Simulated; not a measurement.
# GaB3Sb4: what a guessed cell relaxes into, part 2 of 3

Where does this trial cell of GaB3Sb4 go when cell and atoms are let free?

DFT PBE, scalar-relativistic, plane waves, PAW. The steps go on from the part before.

### 3 Coarse relaxation

input.yaml reads:

```yaml
crystal:
  lattice:
    - [3.85537362, 0.0, 0.0]
    - [0.0, 3.85537362, 5.45232166]
    - [0.0, -3.85537362, 5.45232166]
  atoms:
    - { symbol: Ga, position: [0.5, 0.5, 0.5] }
    - { symbol: B, position: [0.0, 0.5, 0.0] }
    - { symbol: B, position: [0.5, 0.0, 0.0] }
    - { symbol: B, position: [0.0, 0.0, 0.5] }
    - { symbol: Sb, position: [0.5, 0.625, 0.125] }
    - { symbol: Sb, position: [0.0, 0.125, 0.125] }
    - { symbol: Sb, position: [0.0, 0.625, 0.625] }
    - { symbol: Sb, position: [0.5, 0.125, 0.625] }
basis:
  ecutwfc: 420
kpoints:
  mp_grid: { grid: [4, 4, 4] }
hamiltonian:
  xc: pbe
scf:
  occupations: { method: gaussian, width: 0.1 }
  lower_state_search: "off"
output:
  forces: true
  stress: true
  eigenvalues: true
relax:
  adjacent_minimum: "off"
  f_tol: 0.04
  max_steps: 70
  cell: { stress_tol: 0.4 }
```

The run is started by

```console
$ dft run input.yaml --threads 1 --pin off --max-ram 2560MiB --backend cpu --events-out ev --progress --plain --runs-dir out
```

Output:

```text
Warning: RAYON_NUM_THREADS=1 ignored (pool sized by the plan → 1); use --threads N
Engine: dft, aarch64-unknown-linux-gnu
Pseudopotentials: kind: paw
Pseudopotential: Ga, paw, valence charge 13, recommended cutoff 420 eV (normal), Ga.paw
Pseudopotential: B, paw, valence charge 3, recommended cutoff 420 eV (normal), B.paw
Pseudopotential: Sb, paw, valence charge 15, recommended cutoff 420 eV (normal), Sb.paw
Functional definition: PBE
  parameter kappa = 0.804
  parameter beta = 0.06672455060314922
  exchange = pbe_x(kappa = kappa, mu = beta*pi^2/3)
  correlation = pbe_c(beta = beta)
Crystal: 8 atoms, lattice volume = 162.086 Å³
Basis set: ecut = 420 eV, 3203 PW (Γ), exchange–correlation on 54×90×90 points (8 copies of the dense FFT grid, shifted against one another)
Bands: 50, of which v1, the nominal top of the filled ones, is band 41 counted from 1 (40 counted from 0)
Symmetry: 4 space group operations
Space group: Amm2 (ITA 38), of the structure as read, at distance tolerance 5.5e-5 Å
k-points: 21 of 64 (time reversal used)
Non-local potential: Ga, projectors of the file, l = 0: 2, l = 1: 2, l = 2: 3, l = 3: 1
Non-local potential: B, projectors of the file, l = 0: 2, l = 1: 2, l = 2: 1
Non-local potential: Sb, projectors of the file, l = 0: 2, l = 1: 2, l = 2: 2, l = 3: 2
PAW form: soft (Blöchl's): semilocal exchange-correlation on the pseudo side does not see the compensation charge
PAW one-centre angular grid: Ga, 590 points (default); XC on 64 Gauss nodes
PAW one-centre angular grid: B, 110 points (default); XC on 64 Gauss nodes
PAW one-centre angular grid: Sb, 590 points (default); XC on 64 Gauss nodes
Initial density: superposition of atomic densities (neutral atoms: chi_scale 0, normalization atom), corrected by the library's trained network
Initial wavefunctions: pseudopotential atomic-orbital guess
Functional: x = pbe(κ = 0.804, μ = 0.2195149727645171), c = pbe(β = 0.06672455060314922)
SCF iter   1: F=—  HF=-30184.524601 eV  |F-HF|=—  |Δ(HF+E_count)|=         —  Δρ=2.14e-3  dr2=1.28e-2  ethr=1.77e-3  ⟨swp⟩=6.5  Hψ=4333  notcnv=0
preconditioner: auto → Resta (q_TF=auto, 2.435 Å⁻¹)  ε∞=3.9  [insulator: Δε(μ)=0.384 eV  Ē_g=11.072 eV  σ=0.100 eV  W_gap=0.99  n_scr=36 (ndim 8)  ℏωp=18.9 eV  f_vac=0.015  D(μ)=0.01/eV (n_scr^D=0)  ε∞_Penn≈3.9]
SCF iter   2: F=—  HF=-30184.522289 eV  |F-HF|=—  |Δ(HF+E_count)|=   2.31e-3  Δρ=1.10e-3  dr2=3.32e-3  ethr=1.57e-5  ⟨swp⟩=2.0  Hψ=2055  notcnv=0
SCF iter   3: F=—  HF=-30184.522548 eV  |F-HF|=—  |Δ(HF+E_count)|=   2.59e-4  Δρ=4.91e-4  dr2=5.98e-4  ethr=4.05e-6  ⟨swp⟩=2.1  Hψ=1311  notcnv=0
SCF iter   4: F=—  HF=-30184.522796 eV  |F-HF|=—  |Δ(HF+E_count)|=   2.48e-4  Δρ=1.81e-4  dr2=7.81e-5  ethr=7.29e-7  ⟨swp⟩=2.0  Hψ=1226  notcnv=0
SCF iter   5: F=—  HF=-30184.522902 eV  |F-HF|=—  |Δ(HF+E_count)|=   1.06e-4  Δρ=8.20e-5  dr2=9.23e-6  ethr=9.52e-8  ⟨swp⟩=2.0  Hψ=1757  notcnv=0
SCF iter   6: F=—  HF=-30184.522900 eV  |F-HF|=—  |Δ(HF+E_count)|=   1.67e-6  Δρ=3.58e-5  dr2=2.07e-6  ethr=1.13e-8  ⟨swp⟩=2.0  Hψ=1424  notcnv=0
SCF iter   7: F=—  HF=-30184.522901 eV  |F-HF|=—  |Δ(HF+E_count)|=   6.88e-7  Δρ=1.02e-5  dr2=1.86e-7  ethr=2.53e-9  ⟨swp⟩=2.0  Hψ=1424  notcnv=0
SCF iter   8: F=-30184.522901 eV  HF=-30184.522901 eV  |F-HF|=1.09e-8  |Δ(HF+E_count)|=   2.37e-7  Δρ=2.09e-6  dr2=8.25e-9  ethr=1.22e-10  ⟨swp⟩=10.2  Hψ=4509  notcnv=0
SCF 1 converged in 8 iterations: F = -30184.522901 eV  dr2 = 8.25e-9
relax step   1: F+E_penalty+E_count = -30184.52290113 eV  Δ(F+E_penalty+E_count) = +0.000e0 eV  max|allowed force component| = 4.160e0 eV/Å  Δτ_max = 0.0000 Å  P = +5.122 GPa  Ω = 162.086 Å³  (8 SCF iters, dr2 threshold 1.00e-7 eV, accepted)
Crystal: 8 atoms, lattice volume = 164.602 Å³
Basis set: ecut = 420 eV, 3219 PW (Γ), exchange–correlation on 54×90×90 points (8 copies of the dense FFT grid, shifted against one another)
Initial density: handed on by an earlier stage of this run
Initial wavefunctions: those handed on with the density
iter 1 solved again at ethr=1.55e-4 eV; its pass at ethr=3.10e-3 eV (dr2=1.27e-1 eV) is discarded
SCF iter   1: F=—  HF=-30185.506974 eV  |F-HF|=—  |Δ(HF+E_count)|=         —  Δρ=9.64e-3  dr2=1.27e-1  ethr=1.55e-4  ⟨swp⟩=1.0  Hψ=5468  notcnv=0
preconditioner: auto → Kerker (q_TF=auto, 2.429 Å⁻¹)  [metal: Δε(μ)=0.045 eV  Ē_g=10.853 eV  σ=0.100 eV  W_gap=0.25  n_scr=36 (ndim 8)  ℏωp=18.8 eV  f_vac=0.015  D(μ)=0.38/eV (n_scr^D=0)]
SCF iter   2: F=—  HF=-30185.493874 eV  |F-HF|=—  |Δ(HF+E_count)|=   1.31e-2  Δρ=5.51e-3  dr2=6.56e-2  ethr=1.55e-4  ⟨swp⟩=1.0  Hψ=1050  notcnv=0
SCF iter   3: F=—  HF=-30185.482606 eV  |F-HF|=—  |Δ(HF+E_count)|=   1.13e-2  Δρ=1.14e-3  dr2=1.22e-2  ethr=8.00e-5  ⟨swp⟩=2.0  Hψ=1185  notcnv=0
SCF iter   4: F=—  HF=-30185.481384 eV  |F-HF|=—  |Δ(HF+E_count)|=   1.22e-3  Δρ=1.09e-3  dr2=3.40e-3  ethr=1.49e-5  ⟨swp⟩=2.0  Hψ=1492  notcnv=0
SCF iter   5: F=—  HF=-30185.480127 eV  |F-HF|=—  |Δ(HF+E_count)|=   1.26e-3  Δρ=4.48e-4  dr2=9.53e-4  ethr=4.14e-6  ⟨swp⟩=2.0  Hψ=1491  notcnv=0
SCF iter   6: F=—  HF=-30185.480018 eV  |F-HF|=—  |Δ(HF+E_count)|=   1.10e-4  Δρ=1.59e-4  dr2=8.34e-5  ethr=1.16e-6  ⟨swp⟩=2.0  Hψ=1500  notcnv=0
SCF iter   7: F=—  HF=-30185.480048 eV  |F-HF|=—  |Δ(HF+E_count)|=   2.99e-5  Δρ=4.88e-5  dr2=7.75e-6  ethr=1.02e-7  ⟨swp⟩=2.0  Hψ=1361  notcnv=0
SCF iter   8: F=—  HF=-30185.480051 eV  |F-HF|=—  |Δ(HF+E_count)|=   3.81e-6  Δρ=2.05e-5  dr2=1.29e-6  ethr=9.45e-9  ⟨swp⟩=2.0  Hψ=1377  notcnv=0
SCF iter   9: F=-30185.480052 eV  HF=-30185.480052 eV  |F-HF|=1.17e-8  |Δ(HF+E_count)|=   6.48e-7  Δρ=6.08e-6  dr2=1.06e-7  ethr=9.76e-10  ⟨swp⟩=7.5  Hψ=4308  notcnv=0
SCF 2 converged in 9 iterations: F = -30185.480052 eV  dr2 = 1.06e-7
relax step   2: F+E_penalty+E_count = -30185.48005199 eV  Δ(F+E_penalty+E_count) = -9.572e-1 eV  max|allowed force component| = 2.533e-1 eV/Å  Δτ_max = 0.1954 Å  P = +1.656 GPa  Ω = 164.602 Å³  energy of the carried Pulay correction = -1.179e-3 eV  (9 SCF iters, dr2 threshold 8.00e-7 eV, accepted)
Crystal: 8 atoms, lattice volume = 167.408 Å³
Basis set: ecut = 420 eV, 3307 PW (Γ), exchange–correlation on 54×90×90 points (8 copies of the dense FFT grid, shifted against one another)
iter 1 solved again at ethr=1.51e-5 eV; its pass at ethr=3.10e-3 eV (dr2=1.24e-2 eV) is discarded
SCF iter   1: F=—  HF=-30185.516341 eV  |F-HF|=—  |Δ(HF+E_count)|=         —  Δρ=2.05e-3  dr2=1.25e-2  ethr=1.51e-5  ⟨swp⟩=1.1  Hψ=5730  notcnv=0
preconditioner: auto → Resta (q_TF=auto, 2.422 Å⁻¹)  ε∞=4.0  [insulator: Δε(μ)=0.122 eV  Ē_g=10.708 eV  σ=0.100 eV  W_gap=0.60  n_scr=36 (ndim 8)  ℏωp=18.6 eV  f_vac=0.014  D(μ)=0.32/eV (n_scr^D=0)  ε∞_Penn≈4.0]
SCF iter   2: F=—  HF=-30185.513410 eV  |F-HF|=—  |Δ(HF+E_count)|=   2.93e-3  Δρ=8.53e-4  dr2=1.96e-3  ethr=1.51e-5  ⟨swp⟩=2.0  Hψ=1263  notcnv=0
SCF iter   3: F=—  HF=-30185.513040 eV  |F-HF|=—  |Δ(HF+E_count)|=   3.69e-4  Δρ=2.66e-4  dr2=2.00e-4  ethr=2.39e-6  ⟨swp⟩=2.0  Hψ=1295  notcnv=0
SCF iter   4: F=—  HF=-30185.513067 eV  |F-HF|=—  |Δ(HF+E_count)|=   2.65e-5  Δρ=1.10e-4  dr2=2.31e-5  ethr=2.44e-7  ⟨swp⟩=2.0  Hψ=1492  notcnv=0
SCF iter   5: F=—  HF=-30185.513064 eV  |F-HF|=—  |Δ(HF+E_count)|=   3.04e-6  Δρ=5.16e-5  dr2=4.74e-6  ethr=2.82e-8  ⟨swp⟩=2.0  Hψ=1493  notcnv=0
SCF iter   6: F=-30185.513067 eV  HF=-30185.513066 eV  |F-HF|=7.07e-7  |Δ(HF+E_count)|=   2.27e-6  Δρ=1.62e-5  dr2=5.32e-7  ethr=9.76e-10  ⟨swp⟩=9.0  Hψ=4716  notcnv=0
SCF 3 converged in 6 iterations: F = -30185.513067 eV  dr2 = 5.32e-7
relax step   3: F+E_penalty+E_count = -30185.51306684 eV  Δ(F+E_penalty+E_count) = -3.301e-2 eV  max|allowed force component| = 1.069e-1 eV/Å  Δτ_max = 0.0199 Å  P = +0.343 GPa  Ω = 167.408 Å³  energy of the carried Pulay correction = -2.472e-3 eV  (6 SCF iters, dr2 threshold 8.00e-7 eV, accepted)
Crystal: 8 atoms, lattice volume = 168.263 Å³
Basis set: ecut = 420 eV, 3339 PW (Γ), exchange–correlation on 54×90×90 points (8 copies of the dense FFT grid, shifted against one another)
iter 1 solved again at ethr=1.23e-6 eV; its pass at ethr=3.10e-3 eV (dr2=1.01e-3 eV) is discarded
SCF iter   1: F=—  HF=-30185.515863 eV  |F-HF|=—  |Δ(HF+E_count)|=         —  Δρ=6.78e-4  dr2=1.23e-3  ethr=1.23e-6  ⟨swp⟩=2.6  Hψ=4824  notcnv=0
preconditioner: auto → Kerker (q_TF=auto, 2.420 Å⁻¹)  [metal: Δε(μ)=0.079 eV  Ē_g=10.698 eV  σ=0.100 eV  W_gap=0.41  n_scr=36 (ndim 8)  ℏωp=18.6 eV  f_vac=0.014  D(μ)=0.42/eV (n_scr^D=0)]
SCF iter   2: F=—  HF=-30185.515639 eV  |F-HF|=—  |Δ(HF+E_count)|=   2.24e-4  Δρ=3.51e-4  dr2=3.63e-4  ethr=1.23e-6  ⟨swp⟩=2.0  Hψ=1165  notcnv=0
SCF iter   3: F=—  HF=-30185.515582 eV  |F-HF|=—  |Δ(HF+E_count)|=   5.66e-5  Δρ=8.68e-5  dr2=3.86e-5  ethr=4.42e-7  ⟨swp⟩=2.0  Hψ=1297  notcnv=0
SCF iter   4: F=—  HF=-30185.515586 eV  |F-HF|=—  |Δ(HF+E_count)|=   3.48e-6  Δρ=5.75e-5  dr2=6.71e-6  ethr=4.71e-8  ⟨swp⟩=2.0  Hψ=1493  notcnv=0
SCF iter   5: F=—  HF=-30185.515582 eV  |F-HF|=—  |Δ(HF+E_count)|=   3.42e-6  Δρ=2.57e-5  dr2=2.71e-6  ethr=8.19e-9  ⟨swp⟩=2.0  Hψ=1490  notcnv=0
SCF iter   6: F=-30185.515582 eV  HF=-30185.515582 eV  |F-HF|=1.43e-7  |Δ(HF+E_count)|=   3.34e-7  Δρ=8.37e-6  dr2=4.13e-7  ethr=8.72e-10  ⟨swp⟩=3.5  Hψ=3996  notcnv=0
SCF 4 converged in 6 iterations: F = -30185.515582 eV  dr2 = 4.13e-7
relax step   4: F+E_penalty+E_count = -30185.51558233 eV  Δ(F+E_penalty+E_count) = -2.515e-3 eV  max|allowed force component| = 2.752e-2 eV/Å  Δτ_max = 0.0080 Å  P = -0.010 GPa  Ω = 168.263 Å³  energy of the carried Pulay correction = -2.862e-3 eV  (6 SCF iters, dr2 threshold 7.15e-7 eV, accepted)
Basis set: ecut = 420 eV, 3339 PW (Γ), exchange–correlation on 54×96×96 points (8 copies of the dense FFT grid, shifted against one another)
Initial wavefunctions: pseudopotential atomic-orbital guess (no wavefunctions were taken with the density)
iter 1 solved again at ethr=7.10e-7 eV; its pass at ethr=3.10e-3 eV (dr2=5.82e-4 eV) is discarded
SCF iter   1: F=—  HF=-30185.517044 eV  |F-HF|=—  |Δ(HF+E_count)|=         —  Δρ=2.32e-4  dr2=2.86e-6  ethr=7.10e-7  ⟨swp⟩=3.0  Hψ=6441  notcnv=0
preconditioner: auto → Kerker (q_TF=auto, 2.420 Å⁻¹)  [metal: Δε(μ)=0.073 eV  Ē_g=10.700 eV  σ=0.100 eV  W_gap=0.38  n_scr=36 (ndim 8)  ℏωp=18.6 eV  f_vac=0.013  D(μ)=0.43/eV (n_scr^D=0)]
SCF iter   2: F=—  HF=-30185.518195 eV  |F-HF|=—  |Δ(HF+E_count)|=   1.15e-3  Δρ=1.19e-4  dr2=1.04e-6  ethr=3.49e-9  ⟨swp⟩=3.0  Hψ=2061  notcnv=0
SCF iter   3: F=—  HF=-30185.518575 eV  |F-HF|=—  |Δ(HF+E_count)|=   3.80e-4  Δρ=1.75e-5  dr2=1.62e-7  ethr=1.27e-9  ⟨swp⟩=2.0  Hψ=1494  notcnv=0
SCF iter   4: F=—  HF=-30185.518581 eV  |F-HF|=—  |Δ(HF+E_count)|=   6.92e-6  Δρ=4.71e-6  dr2=7.58e-8  ethr=1.97e-10  ⟨swp⟩=2.0  Hψ=1488  notcnv=0
SCF iter   5: F=—  HF=-30185.518582 eV  |F-HF|=—  |Δ(HF+E_count)|=   3.14e-7  Δρ=1.91e-6  dr2=2.59e-8  ethr=9.25e-11  ⟨swp⟩=2.0  Hψ=1361  notcnv=0
SCF iter   6: F=-30185.518582 eV  HF=-30185.518582 eV  |F-HF|=1.02e-9  |Δ(HF+E_count)|=   4.41e-9  Δρ=5.46e-7  dr2=1.96e-9  ethr=6.24e-12  ⟨swp⟩=3.6  Hψ=3942  notcnv=0
SCF 5 converged in 6 iterations: F = -30185.518582 eV  dr2 = 1.96e-9
relax step   5: F+E_penalty+E_count = -30185.51858179 eV  Δ(F+E_penalty+E_count) = -2.999e-3 eV  max|allowed force component| = 2.746e-2 eV/Å  Δτ_max = 0.0000 Å  P = -0.003 GPa  Ω = 168.263 Å³  stress off target by 1.43e-2 GPa  SCF on the basis re-selected at this cell (its energy is not comparable with the rows above)  (6 SCF iters)
basis re-selected at this cell: Δ(F+E_penalty+E_count) = -2.999e-3 eV, ΔP = +0.007 GPa vs the last step (what re-selecting the basis moved, of the pressure what is left beyond the Pulay correction that the steps carried, after the strain that the cell walked since its last selection, with what the two solves' SCF thresholds leave and, on support functions, any second-order correction that the steps lacked; it is no measure of the basis error at this ecutwfc). The dense FFT grid was sized anew with the basis: this SCF ran on 27×48×48 points, the steps before it on 27×45×45, so part of this shift can come from that change (see relax.cell in the input reference). This SCF's stress stands 1.43e-2 GPa from its target on what of the cell is left free (relax.cell.stress_tol is 4.00e-1 GPa) and its largest allowed force component is 2.75e-2 eV/Å (relax.f_tol is 4.00e-2 eV/Å): within both
SCF converged after 6 iterations
Free energy (F): -30185.518582 eV
Harris-Foulkes:  -30185.518582 eV  (|F-HF|=1.02e-9)
Internal energy: -30185.516453 eV  (E = F + TS)
E sigma→0 (E₀):  -30185.517518 eV
Entropy (-TS):   -0.002129 eV (-0.266 meV/atom)
Fermi energy:    9.798601 eV
--- Per-component energies (eV) ---
  E_band       = -720.485574
  E_kinetic    = 1080.462380
  E_local      = -8901.940554  (includes V_loc(G=0)·N_el)
  E_nonlocal   = 1915.232362
  E_hartree    = 4074.509981
  E_xc         = -715.434463
  E_vxc        = -552.917074  (∫ρ·V_xc dr)
  E_paw        = -20533.398387  (= ΣΔE_a)
  E_vpaw       = -2410.344031  (= ΣTr[D̂ρ^β])
  E_aug_tail   = -0.000120  (compensation charges beyond the density's cutoff)
  E_ewald      = -7104.947653
  E_smearing   = -0.002129  (= −TS)
  E_closure    = 0.000000  (closes the sum)
  Σ components = -30185.518582   (vs F -30185.518582, Δ=0.00e0)
--- Forces (eV/Å), atoms counted from 1 ---
  atom   1  Ga     0.00000000     0.00000000    -0.02140008
  atom   2  B      0.00000000     0.02746133     0.01330950
  atom   3  B      0.00000000     0.00000000    -0.00023513
  atom   4  B      0.00000000    -0.02746133     0.01330950
  atom   5  Sb    -0.00000000     0.00016771    -0.01024389
  atom   6  Sb    -0.00000000     0.00000000    -0.01027147
  atom   7  Sb    -0.00000000     0.00000000     0.02577768
  atom   8  Sb    -0.00000000    -0.00016771    -0.01024389
  max |Σ_I F_I| component: 2.20e-6 eV/Å
--- Stress (GPa, compression-positive) ---
       -0.005129       0.000000       0.000000
        0.000000       0.010156       0.000000
        0.000000       0.000000      -0.014337
  P = ⅓ Tr σ = -0.0031 GPa (-0.031 kbar)
--- Band table (eV; the first three rows and the last of 21) ---
  k-point 0: bands = ["-20.0055", "-20.0031", "-19.9969", "-19.9917", "-19.9841", "-19.7661", "-19.7565", "-19.7524", "-19.7371", "-19.7354", "-19.7346", "-19.7282", "-19.7236", "-19.7204", "-19.7156", "-19.4716", "-19.4628", "-19.4575", "-19.4471", "-19.4179", "-5.5064", "-5.4935", "-5.4610", "-5.4228", "-5.4101", "-3.4783", "-1.2699", "-1.1629", "-0.0177", "1.7854", "1.9546", "2.1225", "6.0148", "6.0383", "7.4678", "7.7144", "7.8659", "8.1272", "9.4873", "9.5268", "9.8553", "9.8591", "10.2192", "10.2501", "10.5776", "11.5748", "11.9905", "12.0485", "12.1361", "13.1368"]
  k-point 1: bands = ["-20.0055", "-20.0030", "-19.9968", "-19.9917", "-19.9840", "-19.7648", "-19.7575", "-19.7514", "-19.7380", "-19.7354", "-19.7346", "-19.7279", "-19.7243", "-19.7201", "-19.7159", "-19.4716", "-19.4628", "-19.4576", "-19.4471", "-19.4179", "-5.5070", "-5.4935", "-5.4611", "-5.4226", "-5.4102", "-3.2813", "-1.8055", "-1.1123", "-0.3405", "2.1911", "2.2625", "3.0677", "5.5281", "6.1866", "6.6684", "7.2875", "7.6873", "7.9144", "8.0605", "9.1836", "9.5407", "10.2344", "10.3778", "10.9742", "11.4195", "11.9204", "12.4162", "12.5433", "12.8273", "13.3070"]
  k-point 2: bands = ["-20.0054", "-20.0029", "-19.9967", "-19.9916", "-19.9840", "-19.7631", "-19.7588", "-19.7502", "-19.7390", "-19.7353", "-19.7346", "-19.7275", "-19.7252", "-19.7198", "-19.7163", "-19.4717", "-19.4629", "-19.4576", "-19.4472", "-19.4179", "-5.5075", "-5.4934", "-5.4612", "-5.4224", "-5.4102", "-2.8385", "-2.5152", "-0.9349", "-0.7094", "2.5530", "2.6470", "4.8290", "5.0906", "5.4694", "5.8472", "6.5232", "6.8824", "8.0832", "8.0967", "8.8414", "9.2509", "10.3360", "10.7572", "10.8607", "11.8531", "12.7856", "12.8695", "13.1018", "13.3308", "13.3723"]
  k-point 20: bands = ["-20.0028", "-20.0020", "-19.9961", "-19.9881", "-19.9837", "-19.7613", "-19.7535", "-19.7487", "-19.7401", "-19.7399", "-19.7279", "-19.7251", "-19.7196", "-19.7170", "-19.7165", "-19.4765", "-19.4616", "-19.4485", "-19.4378", "-19.4222", "-5.5290", "-5.4838", "-5.4619", "-5.4244", "-5.4130", "-1.2490", "-1.2292", "-0.0468", "-0.0311", "1.5723", "1.9102", "2.0957", "2.1546", "6.0024", "6.0434", "6.0951", "6.1191", "7.4556", "7.9766", "8.0681", "8.3455", "9.7823", "10.0094", "10.4023", "10.6750", "10.7409", "10.7679", "13.0476", "13.3220", "13.3804"]
--- Relaxed structure (4 steps of the walk, 4 accepted, 1 SCFs on fresh bases) ---
  F+E_penalty+E_count = -30185.51858179 eV   max|allowed force component| = 2.746e-2 eV/Å   (the final SCF, on the basis selected at the relaxed cell)
  cell:  # Å, volume = 168.2629 Å³
    - [3.893936167034555, 0.0, 0.0]
    - [0.0, 3.905458911659055, 5.532193794177453]
    - [0.0, -3.905458911659055, 5.532193794177453]
  atoms:
    - { symbol: Ga, position: [0.49999999999999994, 0.4987091869626762, 0.4987091869626762] }
    - { symbol: B, position: [9.415239385642794e-36, 0.5023809066474085, -0.001302344561343205] }
    - { symbol: B, position: [0.49999999999999994, -0.0016490648911882365, -0.0016490648911882365] }
    - { symbol: B, position: [9.415239385642794e-36, -0.001302344561343205, 0.5023809066474085] }
    - { symbol: Sb, position: [0.49999999999999994, 0.6334037998272394, 0.10122117778146511] }
    - { symbol: Sb, position: [-3.073368296867855e-36, 0.12435349223360118, 0.12435349223360118] }
    - { symbol: Sb, position: [-3.073368296867855e-36, 0.6428828460001412, 0.6428828460001412] }
    - { symbol: Sb, position: [0.49999999999999994, 0.10122117778146511, 0.6334037998272394] }
```

Wall time 1.7 min (1 thread of Arm Neoverse V1, shared host); peak memory 0.45 GiB.

The steps of the relaxation:

| step | energy from step 1 (eV/cell) | largest force component (eV/Å) | pressure (GPa) | volume (Å³) |
| --- | --- | --- | --- | --- |
| 1 | 0.0000 | 4.1600 | 5.12 | 162.09 |
| 2 | -0.9572 | 0.2533 | 1.66 | 164.60 |
| 3 | -0.9902 | 0.1069 | 0.34 | 167.41 |
| 4 | -0.9927 | 0.0275 | -0.01 | 168.26 |
| 5 | -0.9957 | 0.0275 | 0.00 | 168.26 |

Step 1 is the start. Step 5 repeats the geometry before it on a plane-wave basis chosen anew for that cell, so its energy need not be comparable with the rows above.

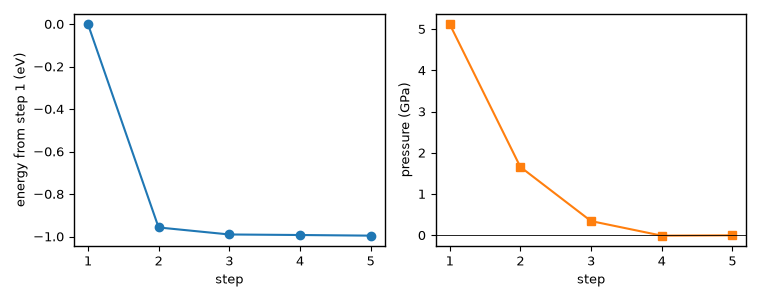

Energy and pressure along the relaxation.

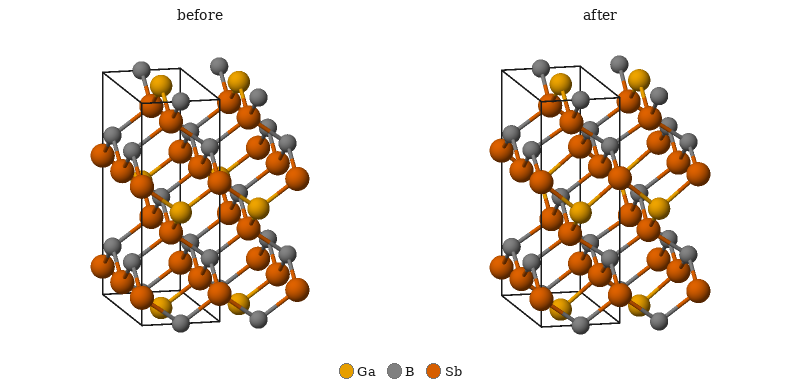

The structure before (left) and after (right) the relaxation, drawn at the same scale.

Lengths and angles in the start's conventional setting:

|  | before | after | change |
| --- | --- | --- | --- |
| a (Å) | 3.855 | 3.894 | +1.0 % |
| b (Å) | 7.711 | 7.811 | +1.3 % |
| c (Å) | 10.905 | 11.064 | +1.5 % |
| volume (Å³/atom) | 20.26 | 21.03 | +3.8 % |
| shortest distance (Å) | 2.361 | 2.275 | -3.6 % |
| space group (0.01 Å) | Amm2 | Amm2 | same |

The run keeps the 4 symmetry operations of the start, so it could not have lowered the symmetry.

(Part 2 of 3 ends here.)
